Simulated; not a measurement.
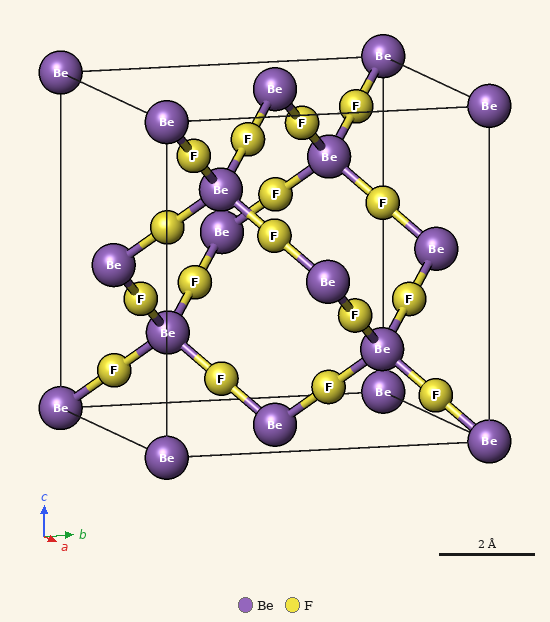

The structure as given in the input (ball-and-stick view of the cell 4 times as large as that of the calculation, set on its symmetry axes, seen slightly off an axis). Near neighbours in the crystal (not all of them lie inside the picture): Be has 4 F at 1.56 Å; F has 2 Be at 1.56 Å.

## BeF$_{2}$: geometry relaxation

System: BeF$_{2}$ (Fd-3m, 6 atoms in the cell).
Method: DFT PBE, scalar-relativistic, plane waves, PAW, no spin polarisation.

The structure was made by a generator, so it may or may not be a known phase.

### Log
```
Engine: dft, aarch64-unknown-linux-gnu
Pseudopotentials: kind: paw
Pseudopotential: Be, paw, valence charge 2, recommended cutoff 420 eV (normal), Be.paw
Pseudopotential: F, paw, valence charge 7, recommended cutoff 420 eV (normal), F.paw
Functional definition: PBE
  parameter kappa = 0.804
  parameter beta = 0.06672455060314922
  exchange = pbe_x(kappa = kappa, mu = beta*pi^2/3)
  correlation = pbe_c(beta = beta)
Crystal: 6 atoms, lattice volume = 93.321 Å³
Basis set: ecut = 420 eV, 1837 PW (Γ), exchange–correlation on 72×72×72 points (8 copies of the dense FFT grid, shifted against one another)
Bands: 22, of which v1, the nominal top of the filled ones, is band 16 counted from 1 (15 counted from 0)
Symmetry: 48 space group operations
Space group: Fd-3m (ITA 227), of the structure as read, at distance tolerance 4.5e-5 Å
k-points: 16 of 216
Non-local potential: Be, projectors of the file, l = 0: 2, l = 1: 2, l = 2: 1
Non-local potential: F, projectors of the file, l = 0: 2, l = 1: 2, l = 2: 1
PAW form: soft (Blöchl's): semilocal exchange-correlation on the pseudo side does not see the compensation charge
PAW one-centre angular grid: Be, 110 points (default); XC on 64 Gauss nodes
PAW one-centre angular grid: F, 110 points (default); XC on 64 Gauss nodes
Initial density: superposition of atomic densities (neutral atoms: chi_scale 0, normalization atom), corrected by the library's trained network
Initial wavefunctions: pseudopotential atomic-orbital guess
Functional: x = pbe(κ = 0.804, μ = 0.2195149727645171), c = pbe(β = 0.06672455060314922)
SCF iter   1: F=—  HF=-3427.391727 eV  |F-HF|=—  |Δ(HF+E_count)|=         —  Δρ=7.92e-4  dr2=2.92e-4  ethr=1.77e-3  ⟨swp⟩=4.9  Hψ=1539  notcnv=0  defer=58
preconditioner: auto → none  [insulator: Δε(μ)=7.730 eV  Ē_g=19.368 eV  n_scr=14 (ndim 8)  ℏωp=21.7 eV  f_vac=0.393  ε∞_Penn≈2.3]
SCF iter   2: F=—  HF=-3427.392629 eV  |F-HF|=—  |Δ(HF+E_count)|=   9.02e-4  Δρ=4.18e-4  dr2=6.25e-5  ethr=9.12e-7  ⟨swp⟩=2.9  Hψ=794  notcnv=0  defer=64
SCF iter   3: F=—  HF=-3427.392727 eV  |F-HF|=—  |Δ(HF+E_count)|=   9.77e-5  Δρ=3.85e-4  dr2=7.53e-5  ethr=1.95e-7  ⟨swp⟩=2.0  Hψ=619  notcnv=0  defer=62
SCF iter   4: F=—  HF=-3427.392700 eV  |F-HF|=—  |Δ(HF+E_count)|=   2.70e-5  Δρ=5.59e-5  dr2=1.36e-6  ethr=1.95e-7  ⟨swp⟩=2.0  Hψ=550  notcnv=0  defer=62
iter 5 did not close the SCF: its close was put off for the readings that it lacked (scf_convergence_deferred on its scf_iter line)
SCF iter   5: F=-3427.392699 eV  HF=-3427.392699 eV  |F-HF|=8.49e-9  |Δ(HF+E_count)|=   3.59e-7  Δρ=7.40e-6  dr2=1.98e-8  ethr=4.26e-9  ⟨swp⟩=2.0  Hψ=592  notcnv=0  defer=62
SCF iter   6: F=-3427.392699 eV  HF=-3427.392699 eV  |F-HF|=8.64e-11  |Δ(HF+E_count)|=  4.21e-10  Δρ=5.32e-7  dr2=8.73e-11  ethr=6.20e-11  ⟨swp⟩=8.7  Hψ=1831  notcnv=0
SCF 1 converged in 6 iterations: F = -3427.392699 eV  dr2 = 8.73e-11
  greatest PAW one-centre occupation: 0.925 electrons in one spin orbital (limit 2), on the F atom at site 3 (counted from 0), in its partial waves of l = 0
relax step   1: F+E_penalty+E_count = -3427.39269934 eV  Δ(F+E_penalty+E_count) = +0.000e0 eV  max|allowed force component| = 1.118e-17 eV/Å  Δτ_max = 0.0000 Å  P = +0.014 GPa  Ω = 93.321 Å³  (6 SCF iters, dr2 threshold 1.00e-7 eV, accepted)
Crystal: 6 atoms, lattice volume = 93.329 Å³
Initial density: handed on by an earlier stage of this run
Initial wavefunctions: those handed on with the density
iter 1 solved again at ethr=4.93e-10 eV; its pass at ethr=3.10e-3 eV (dr2=1.58e-7 eV) is discarded
SCF iter   1: F=—  HF=-3427.392491 eV  |F-HF|=—  |Δ(HF+E_count)|=         —  Δρ=1.45e-5  dr2=1.28e-7  ethr=4.93e-10  ⟨swp⟩=2.4  Hψ=1528  notcnv=0
preconditioner: auto → none  [insulator: Δε(μ)=7.731 eV  Ē_g=19.369 eV  n_scr=14 (ndim 8)  ℏωp=21.7 eV  f_vac=0.392  ε∞_Penn≈2.3]
SCF iter   2: F=—  HF=-3427.392675 eV  |F-HF|=—  |Δ(HF+E_count)|=   1.83e-4  Δρ=1.08e-5  dr2=6.26e-8  ethr=4.00e-10  ⟨swp⟩=2.1  Hψ=589  notcnv=0
SCF iter   3: F=—  HF=-3427.392675 eV  |F-HF|=—  |Δ(HF+E_count)|=   1.76e-8  Δρ=3.45e-6  dr2=9.07e-9  ethr=1.95e-10  ⟨swp⟩=2.5  Hψ=580  notcnv=0
SCF iter   4: F=—  HF=-3427.392675 eV  |F-HF|=—  |Δ(HF+E_count)|=   1.34e-9  Δρ=3.81e-6  dr2=7.90e-9  ethr=2.83e-11  ⟨swp⟩=2.0  Hψ=585  notcnv=0
SCF iter   5: F=—  HF=-3427.392675 eV  |F-HF|=—  |Δ(HF+E_count)|=   1.55e-9  Δρ=1.65e-6  dr2=1.43e-9  ethr=2.47e-11  ⟨swp⟩=2.7  Hψ=469  notcnv=0
SCF iter   6: F=-3427.392675 eV  HF=-3427.392675 eV  |F-HF|=3.09e-11  |Δ(HF+E_count)|=  2.46e-10  Δρ=3.91e-7  dr2=7.31e-11  ethr=1.62e-12  ⟨swp⟩=5.1  Hψ=1442  notcnv=0
SCF 2 converged in 6 iterations: F = -3427.392675 eV  dr2 = 7.31e-11
  greatest PAW one-centre occupation: 0.925 electrons in one spin orbital (limit 2), on the F atom at site 5 (counted from 0), in its partial waves of l = 0
relax step   2: F+E_penalty+E_count = -3427.39267459 eV  Δ(F+E_penalty+E_count) = +2.475e-5 eV  max|allowed force component| = 3.932e-17 eV/Å  Δτ_max = 0.0000 Å  P = +0.008 GPa  Ω = 93.329 Å³  energy of the carried Pulay correction = -2.532e-5 eV  (6 SCF iters, dr2 threshold 5.17e-10 eV, accepted)
Initial wavefunctions: pseudopotential atomic-orbital guess (no wavefunctions were taken with the density)
iter 1 solved again at ethr=1.13e-7 eV; its pass at ethr=3.10e-3 eV (dr2=3.61e-5 eV) is discarded
SCF iter   1: F=—  HF=-3427.392493 eV  |F-HF|=—  |Δ(HF+E_count)|=         —  Δρ=7.22e-6  dr2=2.34e-8  ethr=1.13e-7  ⟨swp⟩=3.0  Hψ=2399  notcnv=0  defer=63
preconditioner: auto → none  [insulator: Δε(μ)=7.731 eV  Ē_g=19.371 eV  n_scr=14 (ndim 8)  ℏωp=21.7 eV  f_vac=0.392  ε∞_Penn≈2.3]
SCF iter   2: F=—  HF=-3427.392675 eV  |F-HF|=—  |Δ(HF+E_count)|=   1.82e-4  Δρ=6.45e-6  dr2=2.17e-8  ethr=7.32e-11  ⟨swp⟩=3.0  Hψ=658  notcnv=0  defer=58
SCF iter   3: F=—  HF=-3427.392675 eV  |F-HF|=—  |Δ(HF+E_count)|=   5.17e-9  Δρ=2.71e-6  dr2=3.65e-9  ethr=6.78e-11  ⟨swp⟩=3.0  Hψ=598  notcnv=0  defer=58
SCF iter   4: F=—  HF=-3427.392675 eV  |F-HF|=—  |Δ(HF+E_count)|=  5.15e-10  Δρ=1.52e-6  dr2=1.07e-9  ethr=1.14e-11  ⟨swp⟩=2.0  Hψ=461  notcnv=0  defer=58
SCF iter   5: F=—  HF=-3427.392675 eV  |F-HF|=—  |Δ(HF+E_count)|=  2.82e-11  Δρ=1.05e-6  dr2=4.95e-10  ethr=3.35e-12  ⟨swp⟩=1.0  Hψ=329  notcnv=0  defer=58
SCF iter   6: F=—  HF=-3427.392675 eV  |F-HF|=—  |Δ(HF+E_count)|=    0.00e0  Δρ=7.78e-7  dr2=2.70e-10  ethr=1.55e-12  ⟨swp⟩=1.0  Hψ=329  notcnv=0  defer=58
SCF iter   7: F=—  HF=-3427.392675 eV  |F-HF|=—  |Δ(HF+E_count)|=  3.64e-12  Δρ=5.25e-7  dr2=1.22e-10  ethr=1.00e-12  ⟨swp⟩=1.0  Hψ=329  notcnv=0  defer=58
SCF iter   8: F=—  HF=-3427.392675 eV  |F-HF|=—  |Δ(HF+E_count)|=  2.73e-12  Δρ=3.04e-7  dr2=4.09e-11  ethr=1.00e-12  ⟨swp⟩=1.0  Hψ=329  notcnv=0  defer=58
SCF iter   9: F=—  HF=-3427.392675 eV  |F-HF|=—  |Δ(HF+E_count)|=  4.55e-13  Δρ=1.15e-7  dr2=5.86e-12  ethr=1.00e-12  ⟨swp⟩=1.0  Hψ=329  notcnv=0  defer=58
SCF iter  10: F=-3427.392675 eV  HF=-3427.392675 eV  |F-HF|=0.00e0  |Δ(HF+E_count)|=  1.82e-12  Δρ=1.62e-9  dr2=1.19e-15  ethr=1.00e-12  ⟨swp⟩=11.4  Hψ=1940  notcnv=0
SCF 3 converged in 10 iterations: F = -3427.392675 eV  dr2 = 1.19e-15
relax step   3: F+E_penalty+E_count = -3427.39267459 eV  Δ(F+E_penalty+E_count) = -2.774e-11 eV  max|allowed force component| = 3.932e-17 eV/Å  Δτ_max = 0.0000 Å  P = +0.008 GPa  Ω = 93.329 Å³  stress off target by 8.40e-3 GPa  SCF on the basis re-selected at this cell (its energy is not comparable with the rows above)  (10 SCF iters)
```

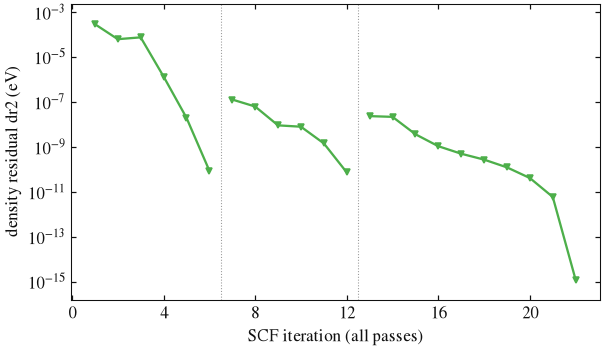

Convergence of the self-consistent field: density residual dr2 against the SCF iteration. The dotted lines part the SCF passes of the relaxation: geometry steps, rejected trials and re-solves on a re-selected basis. The passes take 6, 6 and 10 iterations.

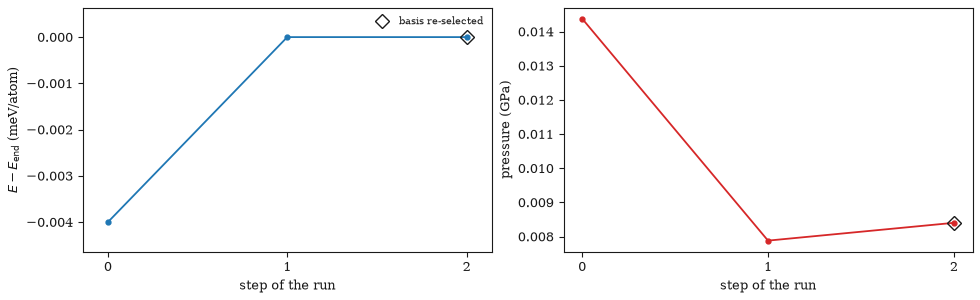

Progress of the relaxation, step by step (the first geometry is step 0 here and step 1 in the log). The atoms keep their places (all moves are under 0.005 Å). The cell stays as it was. The space group stays Fd-3m (No. 227). Over 1 geometry step the energy rises by next to nothing (0.0 meV per atom). All forces vanish by symmetry, so only the cell relaxes. Pressure: 0.01 GPa at the start and 0.01 GPa at the end. A last SCF at the same geometry on a re-selected plane-wave basis shifts the energy by next to nothing (0.0 meV per atom).

```
basis re-selected at this cell: Δ(F+E_penalty+E_count) = -2.774e-11 eV, ΔP = +0.001 GPa vs the last step (what re-selecting the basis moved, of the pressure what is left beyond the Pulay correction that the steps carried, after the strain that the cell walked since its last selection, with what the two solves' SCF thresholds leave and, on support functions, any second-order correction that the steps lacked; it is no measure of the basis error at this ecutwfc). This SCF's stress stands 8.40e-3 GPa from its target on what of the cell is left free (relax.cell.stress_tol is 1.00e-2 GPa) and its largest allowed force component is 3.93e-17 eV/Å (relax.f_tol is 1.00e-3 eV/Å): within both
SCF converged after 10 iterations
Free energy (F): -3427.392675 eV
Harris-Foulkes:  -3427.392675 eV  (|F-HF|=0.00e0)
Internal energy: -3427.392675 eV  (E = F + TS)
E sigma→0 (E₀):  -3427.392675 eV
Fermi energy:    -3.615002 eV
--- Per-component energies (eV) ---
  E_band       = -325.992256
  E_kinetic    = 869.257929
  E_local      = -3484.257057  (includes V_loc(G=0)·N_el)
  E_nonlocal   = 303.617748
  E_hartree    = 1351.903579
  E_xc         = -357.233189
  E_vxc        = -448.620961  (∫ρ·V_xc dr)
  E_paw        = -923.512375  (= ΣΔE_a)
  E_vpaw       = -269.805588  (= ΣTr[D̂ρ^β])
  E_aug_tail   = 0.008511  (compensation charges beyond the density's cutoff)
  E_ewald      = -1187.177821
  E_smearing   = -0.000000  (= −TS)
  E_closure    = 0.000000  (closes the sum)
  Σ components = -3427.392675   (vs F -3427.392675, Δ=0.00e0)
--- Forces (eV/Å), atoms counted from 1 ---
  atom   1  Be    -0.00000000    -0.00000000    -0.00000000
  atom   2  Be     0.00000000     0.00000000     0.00000000
  atom   3  F      0.00000000    -0.00000000     0.00000000
  atom   4  F      0.00000000     0.00000000    -0.00000000
  atom   5  F      0.00000000    -0.00000000     0.00000000
  atom   6  F      0.00000000     0.00000000     0.00000000
  max |Σ_I F_I| component: 1.62e-17 eV/Å
--- Stress (GPa, compression-positive) ---
        0.008403      -0.000000      -0.000000
        0.000000       0.008403       0.000000
       -0.000000      -0.000000       0.008403
  P = ⅓ Tr σ = 0.0084 GPa (0.084 kbar)
--- Band table (eV; the first three rows and the last of 16) ---
  k-point 0: bands = ["-24.6082", "-23.8043", "-23.8043", "-23.8043", "-8.9767", "-7.4914", "-7.4914", "-7.4914", "-5.1436", "-5.1436", "-4.5228", "-4.5228", "-4.5228", "-3.6177", "-3.6177", "-3.6177", "4.1161", "9.9422", "9.9422", "9.9422", "11.4154", "11.4154"]
  k-point 1: bands = ["-24.5713", "-23.8483", "-23.8052", "-23.8052", "-8.8759", "-7.4725", "-7.4285", "-7.4285", "-5.1227", "-5.1227", "-4.7385", "-4.5441", "-4.5441", "-3.7328", "-3.7328", "-3.6173", "4.4377", "9.8860", "9.9300", "10.0702", "10.0702", "11.3245"]
  k-point 2: bands = ["-24.4800", "-23.9540", "-23.8071", "-23.8071", "-8.6600", "-7.4058", "-7.2935", "-7.2935", "-5.2028", "-5.0421", "-5.0421", "-4.6362", "-4.6362", "-3.9601", "-3.9601", "-3.6157", "5.3162", "8.1769", "9.6936", "10.3203", "10.3203", "11.2375"]
  k-point 15: bands = ["-24.2223", "-24.2223", "-23.8123", "-23.8123", "-8.0141", "-8.0141", "-6.9384", "-6.9384", "-5.4025", "-5.4025", "-4.8865", "-4.8865", "-4.3674", "-4.3674", "-3.9875", "-3.9875", "7.3092", "7.3092", "8.7804", "8.7804", "11.4678", "11.4678"]
--- Relaxed structure (2 steps of the walk, 2 accepted, 1 SCFs on fresh bases) ---
  F+E_penalty+E_count = -3427.39267459 eV   max|allowed force component| = 3.932e-17 eV/Å   (the final SCF, on the basis selected at the relaxed cell)
  cell:  # Å, volume = 93.3290 Å³
    - [0.0, 3.600218817232366, 3.600218817232366]
    - [3.600218817232366, 1.1942278202099039e-36, 3.600218817232366]
    - [3.600218817232366, 3.600218817232366, 5.174987220909583e-36]
  atoms:
    - { symbol: Be, position: [-2.826901631280172e-36, 2.7456354652885446e-36, 1.95619270994131e-36] }
    - { symbol: Be, position: [0.24999999999999997, 0.24999999999999997, 0.24999999999999997] }
    - { symbol: F, position: [0.625, 0.125, 0.125] }
    - { symbol: F, position: [0.125, 0.625, 0.125] }
    - { symbol: F, position: [0.12499999999999999, 0.12499999999999999, 0.625] }
    - { symbol: F, position: [0.12499999999999999, 0.12499999999999999, 0.12499999999999999] }
```

### Trajectory as extended XYZ (Å, eV, eV/Å), 3 frames, from step=1 to step=3
```
6
Lattice="0.0000 3.6001 3.6001 3.6001 0.0000 3.6001 3.6001 3.6001 0.0000" Properties=species:S:1:pos:R:3:forces:R:3 step=1 energy=-3427.39270 pressure_GPa=0.01
Be    0.0000    0.0000    0.0000    0.0000   0.0000   0.0000
Be    1.8001    1.8001    1.8001    0.0000   0.0000   0.0000
F     0.9000    2.7001    2.7001    0.0000   0.0000   0.0000
F     2.7001    0.9000    2.7001    0.0000   0.0000   0.0000
F     2.7001    2.7001    0.9000    0.0000   0.0000   0.0000
F     0.9000    0.9000    0.9000    0.0000   0.0000   0.0000
6
Lattice="0.0000 3.6002 3.6002 3.6002 0.0000 3.6002 3.6002 3.6002 0.0000" Properties=species:S:1:pos:R:3:forces:R:3 step=2 energy=-3427.39268 pressure_GPa=0.01
Be    0.0000    0.0000    0.0000    0.0000   0.0000   0.0000
Be    1.8001    1.8001    1.8001    0.0000   0.0000   0.0000
F     0.9001    2.7002    2.7002    0.0000   0.0000   0.0000
F     2.7002    0.9001    2.7002    0.0000   0.0000   0.0000
F     2.7002    2.7002    0.9001    0.0000   0.0000   0.0000
F     0.9001    0.9001    0.9001    0.0000   0.0000   0.0000
6
Lattice="0.0000 3.6002 3.6002 3.6002 0.0000 3.6002 3.6002 3.6002 0.0000" Properties=species:S:1:pos:R:3:forces:R:3 step=3 energy=-3427.39268 pressure_GPa=0.01
Be    0.0000    0.0000    0.0000    0.0000   0.0000   0.0000
Be    1.8001    1.8001    1.8001    0.0000   0.0000   0.0000
F     0.9001    2.7002    2.7002    0.0000   0.0000   0.0000
F     2.7002    0.9001    2.7002    0.0000   0.0000   0.0000
F     2.7002    2.7002    0.9001    0.0000   0.0000   0.0000
F     0.9001    0.9001    0.9001    0.0000   0.0000   0.0000
```

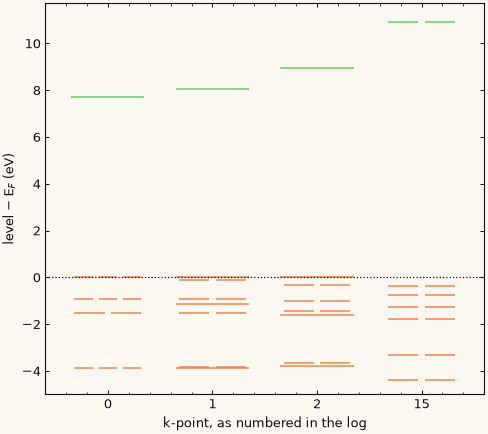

Kohn–Sham levels near the Fermi level (dotted) at the few k-points that the log prints; levels within 0.02 eV of each other stand side by side. Among these points the highest filled and lowest empty levels are 7.73 eV apart, which is the gap on the mesh.

The run was set up as follows.

### Input
```yaml
crystal:
  lattice:
    - [0.0, 3.6001142579, 3.6001142579]
    - [3.6001142579, 0.0, 3.6001142579]
    - [3.6001142579, 3.6001142579, 0.0]
  atoms:
    - { symbol: Be, position: [0.0, 0.0, 0.0] }
    - { symbol: Be, position: [0.25, 0.25, 0.25] }
    - { symbol: F, position: [0.625, 0.125, 0.125] }
    - { symbol: F, position: [0.125, 0.625, 0.125] }
    - { symbol: F, position: [0.125, 0.125, 0.625] }
    - { symbol: F, position: [0.125, 0.125, 0.125] }
basis:
  ecutwfc: 420
kpoints:
  mp_grid: { grid: [6, 6, 6] }
hamiltonian:
  xc: pbe
scf:
  occupations: { method: fixed }
output:
  forces: true
  stress: true
  eigenvalues: true
relax:
  adjacent_minimum: "off"
  f_tol: 0.001
  max_steps: 60
  cell: { stress_tol: 0.01 }
```

Launch command:
```bash
dft run input.yaml --threads 1 --pin off --max-ram 2560MiB --backend cpu --events-out ev --progress --plain --runs-dir out
```

### Key numbers

```csv
quantity,value
outcome,converged
space group (tolerance 0.01 Å),Fd-3m (227)
electrons treated,32
free energy,−3427.3927 eV
Fermi energy,−3.615 eV
gap on the k-point mesh,7.73 eV
pressure,0.01 GPa
final volume,93.33 Å³
largest force (length of the vector) at the end,under 0.001 eV/Å
final cell,"a = 5.091 Å, b = 5.091 Å, c = 5.091 Å, α = 60.00°, β = 60.00°, γ = 60.00°"
hardware,"1 thread of Arm Neoverse V1, 24 GiB of memory available, shared host"
wall time,7.3 s
peak memory,0.34 GiB
```
